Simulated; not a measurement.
**Geometry relaxation of H3SeS**

System: H3SeS, multiplicity 2.
Method: UKS PBE0-D4/def2-SVP.

The input holds or restrains some coordinates. Figures and captions count atoms from 1; the log counts them from 0 in places.

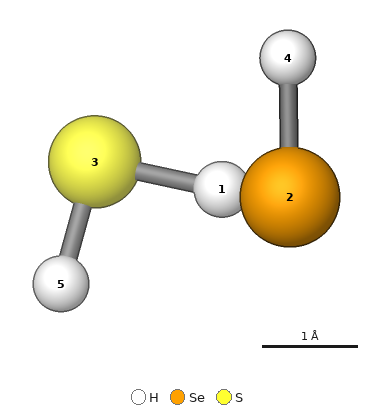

Figure 1. The input geometry (ball-and-stick view, seen at a tilt; atoms are numbered from 1 in the order of the input). Bond lengths as drawn: H–S 1.35 to 1.42 Å and H–Se 1.47 Å.

## Input file
```yaml
crystal:
  periodic: [false, false, false]
  atoms:
    - { symbol: H, position_ang: [0.134628, 0.284177, -0.765573] }
    - { symbol: Se, position_ang: [0.320983, -1.726724, 0.364092] }
    - { symbol: S, position_ang: [-0.354508, 1.463394, -0.152998] }
    - { symbol: H, position_ang: [1.526086, -1.080357, 0.909015] }
    - { symbol: H, position_ang: [-1.627188, 1.05941, -0.354536] }
magnetization:
  spin_polarized: true
  initial_magnetization: 1
basis:
  gaussian: { orbitals: def2-SVP }
hamiltonian:
  xc: pbe0
  dispersion: d4
output:
  forces: true
relax:
  f_tol: 0.015
  max_steps: 60
  escape_saddle: false
  constraints: [{ distance: [0, 2] }, { distance: [0, 1] }]
```

Machine: 1 thread of AMD EPYC (Zen 4), 10 GiB of memory available, shared host.

Command:
```bash
dft run input.yaml --threads 1 --pin off --max-ram 2560MiB --backend cpu --events-out ev --progress --plain --runs-dir out
```

## Log
```
The last accepted step is kept in [file] (removed where the run ends without a failure and the disk answers)
Engine: dft, x86_64-unknown-linux-gnu
Functional definition: PBE0
  parameter a = 0.25
  parameter kappa = 0.804
  parameter beta = 0.06672455060314922
  exchange = (1 - a)*pbe_x(kappa = kappa, mu = beta*pi^2/3) + a*exact_x
  correlation = pbe_c(beta = beta)
671 factors; integrals over basis functions are off by at most 2.1e-4 eV
mean field evaluation 1: about -76209.4709 eV, gradient 5.7e0 eV
mean field evaluation 2: about -76209.6881 eV, gradient 3.0e0 eV
mean field evaluation 4: about -76209.7548 eV, gradient 4.3e-1 eV
mean field evaluation 8: about -76209.7635 eV, gradient 2.0e-2 eV
mean field evaluation 16: about -76209.7636 eV, gradient 6.0e-4 eV
mean field -76209.76356804 eV, -2800.6571542922 hartree, gradient 2.1e-5 eV, S^2 0.753613; 2 other end points of the search recorded, 0 dependent functions left out
the calculation of the forces begins
reference -76209.76358621 eV, -2800.6571549600 hartree; 27, 26 occupied and 38, 39 virtual orbitals, 671 factors
relax step   1: F+E_penalty+E_count = -76209.82797358 eV  Δ(F+E_penalty+E_count) = +0.000e0 eV  max|allowed force component| = 8.918e-2 eV/Å  Δτ_max = 0.0000 Å  (48 SCF iters, accepted)
  distance H 0 - S 2 held at 1.416000 Å   reaction = +1.0379e0 eV/Å
  distance H 0 - Se 1 held at 2.314000 Å   reaction = -7.1859e-2 eV/Å
these checks for a lower state are left out or cut short: starts, cluster_reference, orbital_swaps, neighbouring_geometries, increment
671 factors; integrals over basis functions are off by at most 2.1e-4 eV
mean field evaluation 32: about -76209.7699 eV, gradient 1.1e-3 eV
mean field -76209.76988920 eV, -2800.6573865906 hartree, gradient 2.2e-5 eV, S^2 0.753595; 0 other end points of the search recorded, 0 dependent functions left out
the calculation of the forces begins
reference -76209.76990739 eV, -2800.6573872592 hartree; 27, 26 occupied and 38, 39 virtual orbitals, 671 factors
relax step   2: F+E_penalty+E_count = -76209.83503691 eV  Δ(F+E_penalty+E_count) = -7.063e-3 eV  max|allowed force component| = 3.081e-2 eV/Å  Δτ_max = 0.0483 Å  (36 SCF iters, accepted)
  distance H 0 - S 2 held at 1.416000 Å   reaction = +9.9783e-1 eV/Å
  distance H 0 - Se 1 held at 2.314000 Å   reaction = -1.1505e-1 eV/Å
these checks for a lower state are left out or cut short: starts, cluster_reference, orbital_swaps, neighbouring_geometries, increment
671 factors; integrals over basis functions are off by at most 2.0e-4 eV
mean field -76209.77045849 eV, -2800.6574075117 hartree, gradient 1.5e-5 eV, S^2 0.753577; 0 other end points of the search recorded, 0 dependent functions left out
the calculation of the forces begins
reference -76209.77047661 eV, -2800.6574081778 hartree; 27, 26 occupied and 38, 39 virtual orbitals, 671 factors
relax step   3: F+E_penalty+E_count = -76209.83623198 eV  Δ(F+E_penalty+E_count) = -1.195e-3 eV  max|allowed force component| = 2.802e-2 eV/Å  Δτ_max = 0.0353 Å  (37 SCF iters, accepted)
  distance H 0 - S 2 held at 1.416000 Å   reaction = +9.9456e-1 eV/Å
  distance H 0 - Se 1 held at 2.314000 Å   reaction = -1.4481e-1 eV/Å
these checks for a lower state are left out or cut short: starts, cluster_reference, orbital_swaps, neighbouring_geometries, increment
671 factors; integrals over basis functions are off by at most 2.0e-4 eV
mean field -76209.77018583 eV, -2800.6573974919 hartree, gradient 1.2e-5 eV, S^2 0.753578; 0 other end points of the search recorded, 0 dependent functions left out
the calculation of the forces begins
reference -76209.77020394 eV, -2800.6573981574 hartree; 27, 26 occupied and 38, 39 virtual orbitals, 671 factors
relax step   4: F+E_penalty+E_count = -76209.83588829 eV  Δ(F+E_penalty+E_count) = +3.437e-4 eV  max|allowed force component| = 1.618e-1 eV/Å  Δτ_max = 0.0148 Å  (37 SCF iters, rejected (line search))
  distance H 0 - S 2 held at 1.416000 Å   reaction = +9.9813e-1 eV/Å
  distance H 0 - Se 1 held at 2.314000 Å   reaction = -1.4482e-1 eV/Å
these checks for a lower state are left out or cut short: starts, cluster_reference, orbital_swaps, neighbouring_geometries, increment
671 factors; integrals over basis functions are off by at most 2.0e-4 eV
mean field -76209.77073821 eV, -2800.6574177914 hartree, gradient 8.4e-6 eV, S^2 0.753583; 0 other end points of the search recorded, 0 dependent functions left out
the calculation of the forces begins
reference -76209.77075633 eV, -2800.6574184572 hartree; 27, 26 occupied and 38, 39 virtual orbitals, 671 factors
relax step   5: F+E_penalty+E_count = -76209.83644116 eV  Δ(F+E_penalty+E_count) = -2.092e-4 eV  max|allowed force component| = 5.986e-3 eV/Å  Δτ_max = 0.0072 Å  (32 SCF iters, accepted)
  distance H 0 - S 2 held at 1.416000 Å   reaction = +1.0023e0 eV/Å
  distance H 0 - Se 1 held at 2.314000 Å   reaction = -1.4182e-1 eV/Å
671 factors; integrals over basis functions are off by at most 2.0e-4 eV
mean field evaluation 64: about -76209.7707 eV, gradient 1.8e-2 eV
```

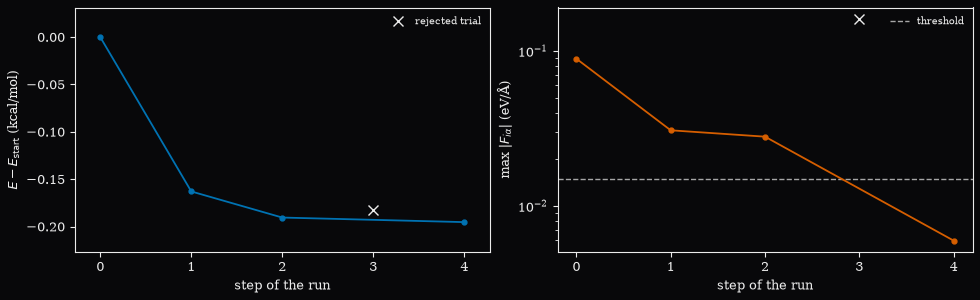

Figure 2. Progress of the restrained relaxation, step by step (the first geometry is step 0 here and step 1 in the log).

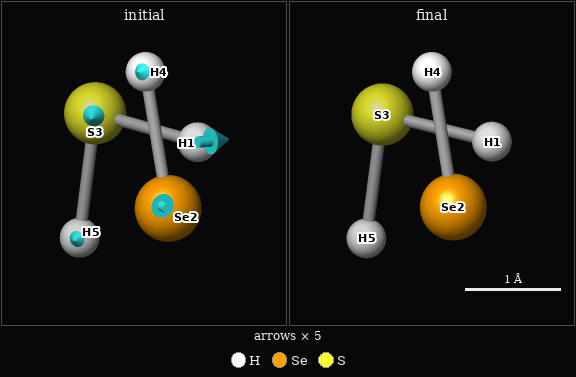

Figure 3. Before (left) and after (right) the restrained relaxation, at one scale (ball-and-stick view, seen at an oblique angle). The teal arrows give the displacements, magnified 5 times. H1 moves most after the best rigid fit: 0.081 Å. By element the largest moves are H 0.081 Å, Se 0.067 Å, S 0.052 Å. The energy falls by 0.20 kcal/mol in 4 geometry steps. The largest force component goes from 0.089 to 0.006 eV/Å. The line search rejected the trial step at point 3 (counted from 0) and went back. (Atoms are counted from 1 in the order of the input.)

```
mean field -76209.77073821 eV, -2800.6574177914 hartree, gradient 8.4e-6 eV, S^2 0.753583; 3 other end points of the search recorded, 0 dependent functions left out
the calculation of the forces begins
reference -76209.77075633 eV, -2800.6574184572 hartree; 27, 26 occupied and 38, 39 virtual orbitals, 671 factors
Total energy: -76209.83645928 eV, -2800.6598329960 hartree
Atom 0 at     0.145716     0.302192    -0.844029 Å, force    -0.360654     0.912912     0.434626 eV/Å
Atom 1 at     0.298176    -1.664008     0.366511 Å, force     0.012218    -0.118292     0.075305 eV/Å
Atom 2 at    -0.347910     1.418953    -0.126929 Å, force     0.351042    -0.784526    -0.510346 eV/Å
Atom 3 at     1.530972    -1.096061     0.936728 Å, force    -0.001591    -0.005586     0.000160 eV/Å
Atom 4 at    -1.626952     1.038825    -0.332281 Å, force    -0.001016    -0.004509     0.000255 eV/Å
Dipole moment:    -0.059362     0.076146    -0.110025 e Å
```

## Trajectory as extended XYZ (Å, eV, eV/Å), 5 frames, from step=1 to step=5
```
5
Properties=species:S:1:pos:R:3:forces:R:3 step=1 energy=-76209.82797
H     0.1346    0.2842   -0.7656   -0.3050   0.9371   0.3344
Se    0.3210   -1.7267    0.3641   -0.0005  -0.0024   0.0551
S    -0.3545    1.4634   -0.1530    0.3054  -0.9536  -0.4269
H     1.5261   -1.0804    0.9090    0.0159  -0.0336   0.0170
H    -1.6272    1.0594   -0.3545   -0.0159   0.0524   0.0204
5
Properties=species:S:1:pos:R:3:forces:R:3 step=2 energy=-76209.83504
H     0.1410    0.2893   -0.8132   -0.3774   0.9115   0.3967
Se    0.3134   -1.6938    0.3668    0.0057  -0.0678   0.0650
S    -0.3524    1.4280   -0.1313    0.3380  -0.8120  -0.4639
H     1.5336   -1.0887    0.9259    0.0037  -0.0169   0.0068
H    -1.6355    1.0651   -0.3481    0.0300  -0.0148  -0.0046
5
Properties=species:S:1:pos:R:3:forces:R:3 step=3 energy=-76209.83623
H     0.1477    0.3000   -0.8461   -0.3775   0.9086   0.4377
Se    0.2981   -1.6651    0.3664    0.0222  -0.1177   0.0799
S    -0.3463    1.4129   -0.1233    0.3370  -0.7669  -0.5108
H     1.5290   -1.0906    0.9355   -0.0097  -0.0121  -0.0028
H    -1.6285    1.0427   -0.3324    0.0280  -0.0120  -0.0040
5
Properties=species:S:1:pos:R:3:forces:R:3 step=4 energy=-76209.83589 accepted=F
H     0.1508    0.3050   -0.8402   -0.3904   0.9071   0.4296
Se    0.2942   -1.6604    0.3728    0.0110  -0.1254   0.0726
S    -0.3547    1.4185   -0.1264    0.5181  -0.7190  -0.4726
H     1.5369   -1.1022    0.9307   -0.0007  -0.0007   0.0033
H    -1.6271    1.0390   -0.3369   -0.1381  -0.0620  -0.0330
5
Properties=species:S:1:pos:R:3:forces:R:3 step=5 energy=-76209.83644
H     0.1457    0.3022   -0.8440   -0.3607   0.9129   0.4346
Se    0.2982   -1.6640    0.3665    0.0122  -0.1183   0.0753
S    -0.3479    1.4190   -0.1269    0.3510  -0.7845  -0.5103
H     1.5310   -1.0961    0.9367   -0.0016  -0.0056   0.0002
H    -1.6270    1.0388   -0.3323   -0.0010  -0.0045   0.0003
```

## Results in brief

```json
{"quantity": "outcome", "value": "converged under the restraints of the input"}
{"quantity": "total energy", "value": "−76209.8365 eV"}
{"quantity": "mean-field energy", "value": "−76209.7708 eV"}
{"quantity": "⟨S²⟩", "value": "0.754"}
{"quantity": "largest force (length of the vector) at the end, held atoms and coordinates included", "value": "1.073 eV/Å"}
{"quantity": "wall time", "value": "13 s"}
{"quantity": "peak memory", "value": "0.2 GiB"}
```
